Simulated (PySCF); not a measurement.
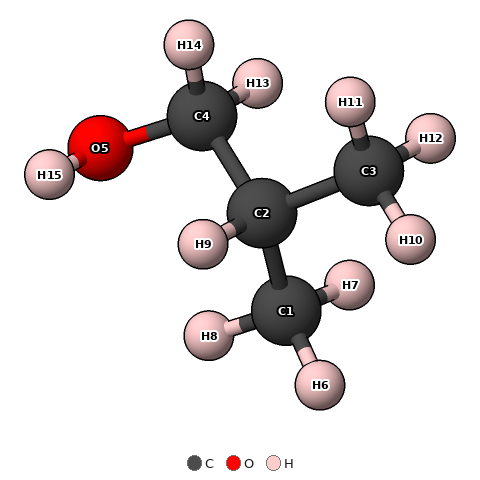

The molecule: C₄H₁₀O, SMILES CC(C)CO.

GIAO shifts, ωB97X-D/pcSseg-1 (IEF-PCM chloroform), PySCF 2.14.0, at a PBE0-D3(BJ)/def2-SVP geometry (no frequency check), against H₂O for ¹⁷O, TMS for ¹H and TMS for ¹³C computed at the same level (¹⁷O: a single water molecule, while the usual scale starts at liquid water and gives values some tens of ppm lower). fully decoupled, line heights follow the number of nuclei, widths are arbitrary (no quadrupolar broadening); values of one conformer, averaged over nuclei that symmetry or rotation about single bonds exchange, these motions taken as fast; other conformers aren't averaged in. Protons on N, O or S are those of the isolated molecule, without hydrogen bonds to neighbours or exchange.

> How many ¹⁷O lines appear, and where?

1 signal.


```csv
δ (ppm),nuclei,atoms
34.1,1,O5
```

> How many ¹H lines appear, and where?

4 signals.


| δ (ppm) | nuclei | atoms |
| --- | --- | --- |
| 3.27 | 2 | H13, H14 |
| 1.18 | 1 | H9 |
| 0.91 | 6 | H6, H7, H8, H10, H11, H12 |
| 0.11 | 1 | H15 |

> Which ¹³C signals does it give?

3 signals.


```
δ (ppm)  nuclei   atoms
   72.2       1      C4
   34.9       1      C2
   20.2       2  C1, C3
```

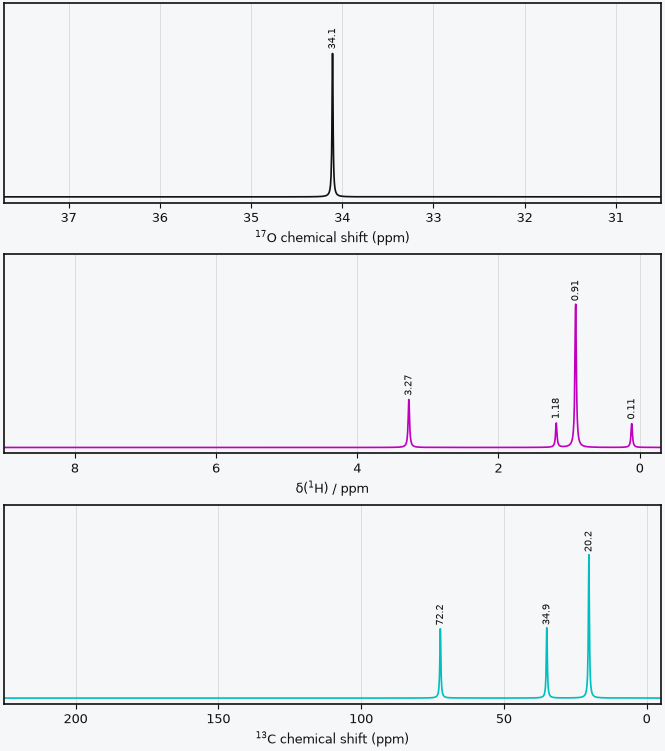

The wB97X-D/pcSseg-1 NMR shielding run behind this (15 atoms in its input) took 11 s on one thread of Arm Neoverse V2, with a peak memory of 0.75 GiB. The host was shared with other jobs.
